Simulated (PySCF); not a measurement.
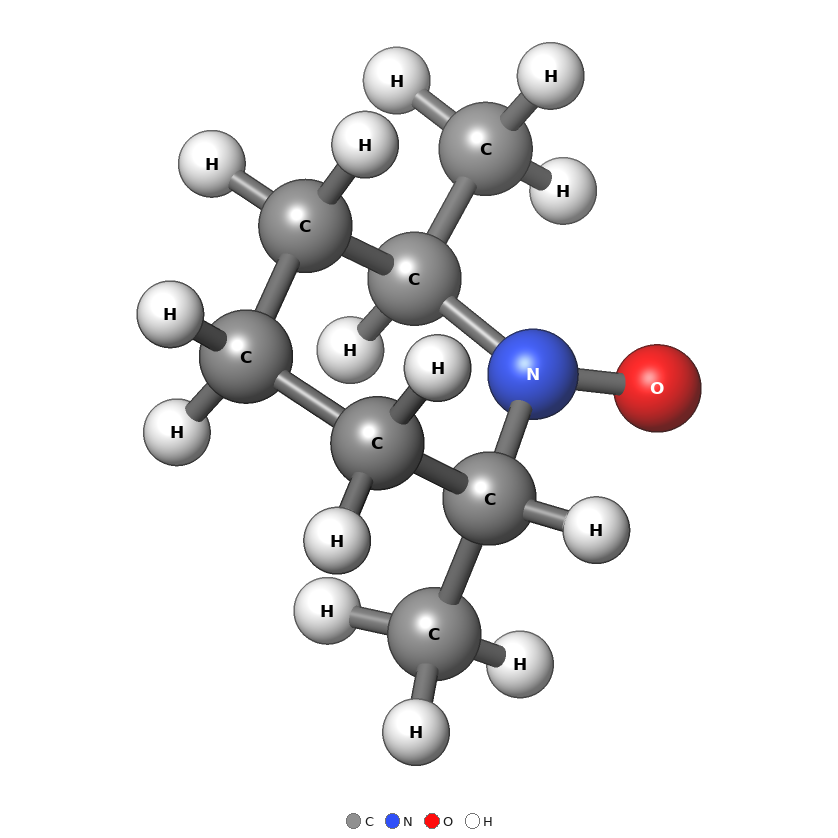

The species is neutral and a spin doublet. Computed geometry: PBE0-D3(BJ)/def2-SVP optimisation. No frequency run is at hand to confirm it as a minimum. Method: UKS B3LYP, IGLO-III on C N O, pcH-1 on H, non-relativistic (PySCF 2.14.0).

What does the calculation give?

The species is C7H14NO (`C[C@@H]1CCC[C@@H](C)N1[O]`).
- ⟨S²⟩ of the determinant: 0.754
- isotropic g value: 2.00593

The PySCF run behind this (23 atoms in its input) needed 2.2 min on one thread (processor not recorded).
